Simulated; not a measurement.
# Hf/MoS₂/Zr, plane by plane

A film of MoS₂ between Hf and Zr, with empty space beyond the electrodes. The atoms were relaxed with PBE with D3(BJ) dispersion.

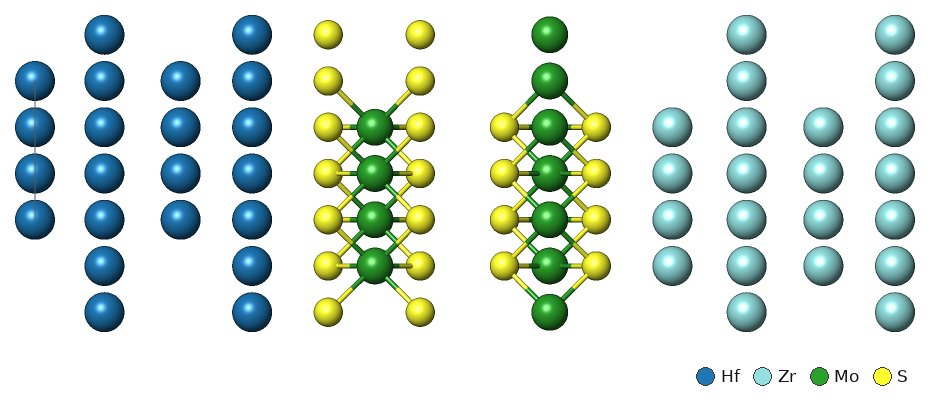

Left to right the picture shows four planes of Hf, six planes that each hold Mo or S, and four planes of Zr. From its first to its last plane the MoS₂ film measures 9.19 Å. On both sides the electrode's nearest plane stands 2.61 Å away. To share one net in the plane, the materials are stretched (+) or compressed (−) along the interface: Hf by −0.9 % and Zr by −1.9 %.

```
plane  atoms  distance to the next (Å)
    1   1 Hf                      2.38
    2   1 Hf                      2.61
    3   1 Hf                      2.45
    4   1 Hf                      2.61
    5    1 S                      1.60
    6   1 Mo                      1.55
    7    1 S                      2.89
    8    1 S                      1.55
    9   1 Mo                      1.59
   10    1 S                      2.61
   11   1 Zr                      2.54
   12   1 Zr                      2.63
   13   1 Zr                      2.45
   14   1 Zr
```

Run time: 76 s on 4 threads of Arm Neoverse V1, shared host (relaxation of atoms, PBE+D3(BJ), Hf2Zr2MoS2, 14 atoms, k-mesh 8×8×1, cutoff 420 eV).
